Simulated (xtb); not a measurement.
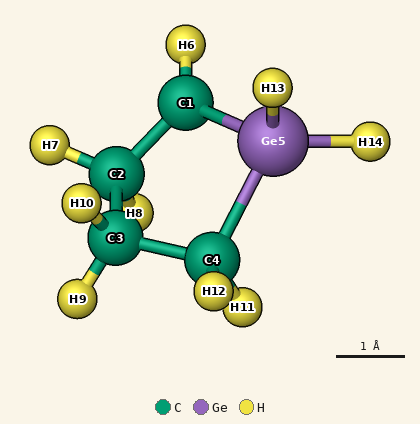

**Figure 1.** The structure as given in the input (ball-and-stick view, seen at a tilt; atoms are numbered from 1 in the order of the input). Sticks mark near contacts.

## Run report: C4H9Ge, geometry relaxation (part 1 of 3)

- system: C4H9Ge, multiplicity 2, SMILES [CH]1CC[CH2][GeH2]1
- method: GFN2-xTB (xtb 6.7.1)

The geometry comes from this level: GFN2-xTB.

## Log
```
* xtb version 6.7.1
   ID    Z sym.   atoms
    1    6 C      1-4
    2   32 Ge     5
    3    1 H      6-14

           -------------------------------------------------
          |                Calculation Setup                |
           -------------------------------------------------

          program call               : xtb mol.xyz --ohess vtight --gfn2 --parallel 1
          coordinate file            : mol.xyz
          omp threads                :                     1

           -------------------------------------------------
          |                 G F N 2 - x T B                 |
           -------------------------------------------------

      * Hamiltonian:
        H0-scaling (s, p, d)           1.850000    2.230000    2.230000
        zeta-weighting                 0.500000
      * Dispersion:
        s8                             2.700000
        a1                             0.520000
        a2                             5.000000
        s9                             5.000000
      * Repulsion:
        kExp                           1.500000    1.000000
        rExp                           1.000000
      * Coulomb:
        alpha                          2.000000
        third order                    shell-resolved
        anisotropic                    true
        a3                             3.000000
        a5                             4.000000
        cn-shift                       1.200000
        cn-exp                         4.000000
        max-rad                        5.000000

          ...................................................
          :                      SETUP                      :
          :.................................................:
          :  # basis functions                  35          :
          :  # atomic orbitals                  34          :
          :  # shells                           20          :
          :  # electrons                        29          :
          :  max. iterations                   250          :
          :  Hamiltonian                  GFN2-xTB          :
          :  restarted?                      false          :
          :  GBSA solvation                  false          :
          :  PC potential                    false          :
          :  electronic temp.          300.0000000     K    :
          :  accuracy                    1.0000000          :
          :  -> integral cutoff          0.2500000E+02      :
          :  -> integral neglect         0.1000000E-07      :
          :  -> SCF convergence          0.1000000E-05 Eh   :
          :  -> wf. convergence          0.1000000E-03 e    :
          :  Broyden damping             0.4000000          :
          :  net charge                          0          :
          :  unpaired electrons                  1          :
          ...................................................

 iter      E             dE          RMSdq      gap      omega  full diag
   1    -15.0288709 -0.150289E+02  0.343E+00    3.99       0.0  T
   2    -15.0119495  0.169213E-01  0.612E+00    6.58       1.0  T
   3    -15.1406750 -0.128725E+00  0.385E+00    5.74       1.0  T
   4    -15.1530875 -0.124125E-01  0.192E+00    5.64       1.0  T
   5    -15.1733008 -0.202133E-01  0.120E-01    5.15       1.0  T
   6    -15.1733062 -0.543632E-05  0.737E-02    5.16       1.0  T
   7    -15.1733055  0.746884E-06  0.228E-02    5.16       1.2  T
   8    -15.1733073 -0.184153E-05  0.679E-03    5.16       3.9  T
   9    -15.1733075 -0.152151E-06  0.311E-03    5.16       8.6  T
  10    -15.1733075 -0.253174E-07  0.849E-04    5.16      31.5  T
  11    -15.1733075 -0.385956E-09  0.241E-04    5.16     111.0  T

   *** convergence criteria satisfied after 11 iterations ***

         #    Occupation            Energy/Eh            Energy/eV
      -------------------------------------------------------------
         1        2.0000           -0.6348077             -17.2740
       ...           ...                  ...                  ...
         9        2.0000           -0.4497578             -12.2385
        10        2.0000           -0.4451174             -12.1123
        11        2.0000           -0.4412557             -12.0072
        12        2.0000           -0.4256529             -11.5826
        13        2.0000           -0.4175035             -11.3608
        14        2.0000           -0.3985417             -10.8449
        15        1.0000           -0.3174661              -8.6387 (HOMO)
        16                         -0.1279932              -3.4829 (LUMO)
        17                         -0.0735858              -2.0024
        18                         -0.0486230              -1.3231
        19                         -0.0421390              -1.1467
        20                          0.0538837               1.4663
       ...                                ...                  ...
        34                          1.2119943              32.9800
      -------------------------------------------------------------
                  HL-Gap            0.1894729 Eh            5.1558 eV
             Fermi-level           -0.2903668 Eh           -7.9013 eV

 SCC (total)                   0 d,  0 h,  0 min,  0.008 sec
 SCC setup                      ...        0 min,  0.000 sec (  1.495%)
 Dispersion                     ...        0 min,  0.000 sec (  1.080%)
 classical contributions        ...        0 min,  0.000 sec (  0.422%)
 integral evaluation            ...        0 min,  0.001 sec ( 13.700%)
 iterations                     ...        0 min,  0.004 sec ( 47.611%)
 molecular gradient             ...        0 min,  0.003 sec ( 32.724%)
 printout                       ...        0 min,  0.000 sec (  2.722%)

         :::::::::::::::::::::::::::::::::::::::::::::::::::::
         ::                     SUMMARY                     ::
         :::::::::::::::::::::::::::::::::::::::::::::::::::::
         :: total energy             -14.983052799817 Eh    ::
         :: gradient norm              0.000703954169 Eh/a0 ::
         :: HOMO-LUMO gap              5.155818895101 eV    ::
         ::.................................................::
         :: SCC energy               -15.173292421769 Eh    ::
         :: -> isotropic ES            0.000903825877 Eh    ::
         :: -> anisotropic ES          0.003016607563 Eh    ::
         :: -> anisotropic XC          0.008240031604 Eh    ::
         :: -> dispersion             -0.008793366069 Eh    ::
         :: repulsion energy           0.190239621952 Eh    ::
         :: add. restraining           0.000000000000 Eh    ::
         :: total charge              -0.000000000000 e     ::
         :::::::::::::::::::::::::::::::::::::::::::::::::::::

      -----------------------------------------------------------
     |                   =====================                   |
     |                        A N C O P T                        |
     |                   =====================                   |
     |               Approximate Normal Coordinate               |
     |                Rational Function Optimizer                |
      -----------------------------------------------------------
      -----------------------------------------------------------
     |                   =====================                   |
     |                        A N C O P T                        |
     |                   =====================                   |
     |               Approximate Normal Coordinate               |
     |                Rational Function Optimizer                |
      -----------------------------------------------------------

          ...................................................
          :                      SETUP                      :
          :.................................................:
          :   optimization level         verytight          :
          :   max. optcycles                   280          :
          :   ANC micro-cycles                  20          :
          :   degrees of freedom                36          :
          :.................................................:
          :   RF solver                   davidson          :
          :   write xtbopt.log                true          :
          :   linear?                        false          :
          :   energy convergence         0.1000000E-06 Eh   :
          :   grad. convergence          0.2000000E-03 Eh/α :
          :   maxmium RF displ.          1.0000000          :
          :   Hlow (freq-cutoff)         0.1000000E-01      :
          :   Hmax (freq-cutoff)         5.0000000          :
          :   S6 in model hess.         20.0000000          :
          ...................................................

generating ANC from exact Hessian ...
Using Lindh-Hessian (1995)
 Shifting diagonal of input Hessian by    6.8623558392507927E-003
 Lowest  eigenvalues of input Hessian
    0.000000    0.000000    0.000000    0.000000    0.000000    0.000000
    0.010000    0.013337    0.016657    0.018090    0.018298    0.020710
    0.030802    0.034220    0.040736    0.050545    0.053758    0.058682
 Highest eigenvalues
    1.052623    1.070974    1.135616    1.179415    1.224427    1.296056

........................................................................
.............................. CYCLE    1 ..............................
........................................................................

 iter      E             dE          RMSdq      gap      omega  full diag
   1    -15.1733075 -0.151733E+02  0.804E-05    5.16       0.0  T
   2    -15.1733075 -0.184741E-11  0.390E-05    5.16     685.8  T
   3    -15.1733075  0.438405E-11  0.376E-05    5.16     711.6  T
     SCC iter.                  ...        0 min,  0.002 sec
     gradient                   ...        0 min,  0.003 sec
 * total energy  :   -14.9830528 Eh     change       -0.2292282E-09 Eh
   gradient norm :     0.0007040 Eh/α   predicted     0.0000000E+00 (-100.00%)
   displ. norm   :     0.0194022 α      lambda       -0.4188106E-05
   maximum displ.:     0.0109613 α      in ANC's #1, #6, #8, ...

........................................................................
.............................. CYCLE    2 ..............................
........................................................................

 iter      E             dE          RMSdq      gap      omega  full diag
   1    -15.1733684 -0.151734E+02  0.462E-02    5.15       0.0  T
   2    -15.1733684 -0.775096E-07  0.257E-02    5.15       1.0  T
   3    -15.1733674  0.106591E-05  0.149E-02    5.15       1.8  T
   4    -15.1733685 -0.109475E-05  0.330E-03    5.15       8.1  T
   5    -15.1733686 -0.833417E-07  0.513E-04    5.15      52.1  T
   6    -15.1733686  0.937277E-10  0.334E-04    5.15      80.1  T
     SCC iter.                  ...        0 min,  0.002 sec
     gradient                   ...        0 min,  0.002 sec
 * total energy  :   -14.9830558 Eh     change       -0.2975562E-05 Eh
   gradient norm :     0.0002983 Eh/α   predicted    -0.2094453E-05 ( -29.61%)
   displ. norm   :     0.0182292 α      lambda       -0.2151840E-05
   maximum displ.:     0.0111317 α      in ANC's #1, #2, #4, ...

........................................................................
.............................. CYCLE    3 ..............................
........................................................................

 iter      E             dE          RMSdq      gap      omega  full diag
   1    -15.1734008 -0.151734E+02  0.290E-02    5.15       0.0  T
   2    -15.1734008 -0.787038E-08  0.165E-02    5.15       1.6  T
   3    -15.1734003  0.487121E-06  0.877E-03    5.15       3.0  T
   4    -15.1734008 -0.520240E-06  0.120E-03    5.15      22.2  T
   5    -15.1734008 -0.858104E-08  0.339E-04    5.15      78.8  T
   6    -15.1734008 -0.116493E-09  0.115E-04    5.15     232.0  T
     SCC iter.                  ...        0 min,  0.002 sec
     gradient                   ...        0 min,  0.002 sec
 * total energy  :   -14.9830577 Eh     change       -0.1895843E-05 Eh
   gradient norm :     0.0003493 Eh/α   predicted    -0.1075371E-05 ( -43.28%)
   displ. norm   :     0.0157957 α      lambda       -0.8914147E-06
   maximum displ.:     0.0115791 α      in ANC's #1, #2, #4, ...

........................................................................
.............................. CYCLE    4 ..............................
........................................................................

 iter      E             dE          RMSdq      gap      omega  full diag
   1    -15.1733776 -0.151734E+02  0.199E-02    5.15       0.0  T
   2    -15.1733776 -0.245859E-07  0.114E-02    5.15       2.4  T
   3    -15.1733775  0.102912E-06  0.522E-03    5.15       5.1  T
   4    -15.1733776 -0.939413E-07  0.162E-03    5.15      16.5  T
   5    -15.1733776 -0.245469E-07  0.268E-04    5.15      99.8  T
   6    -15.1733776 -0.220464E-10  0.763E-05    5.15     350.3  T
     SCC iter.                  ...        0 min,  0.003 sec
     gradient                   ...        0 min,  0.003 sec
 * total energy  :   -14.9830585 Eh     change       -0.7818544E-06 Eh
   gradient norm :     0.0001582 Eh/α   predicted    -0.4443296E-06 ( -43.17%)
   displ. norm   :     0.0098109 α      lambda       -0.3735560E-06
   maximum displ.:     0.0080874 α      in ANC's #1, #4, #2, ...

........................................................................
.............................. CYCLE    5 ..............................
........................................................................

 iter      E             dE          RMSdq      gap      omega  full diag
   1    -15.1733637 -0.151734E+02  0.116E-02    5.15       0.0  T
   2    -15.1733637 -0.301302E-08  0.691E-03    5.15       3.9  T
   3    -15.1733637  0.349272E-08  0.115E-03    5.15      23.3  T
   4    -15.1733637 -0.387115E-08  0.268E-04    5.15      99.6  T
   5    -15.1733637  0.889795E-10  0.319E-04    5.15      83.7  T
     SCC iter.                  ...        0 min,  0.002 sec
     gradient                   ...        0 min,  0.002 sec
 * total energy  :   -14.9830587 Eh     change       -0.2830283E-06 Eh
   gradient norm :     0.0001318 Eh/α   predicted    -0.1864158E-06 ( -34.14%)
   displ. norm   :     0.0049172 α      lambda       -0.1696677E-06
   maximum displ.:     0.0043179 α      in ANC's #1, #2, #4, ...
```

Cost: the xtb run behind this (14 atoms in its input) took 0.7 s of wall time on one thread of AMD EPYC 7R13 (Zen 3). The command was `xtb mol.xyz --ohess vtight --gfn2 --parallel 1 | tee out.txt`. The host was shared, so the time is rough.
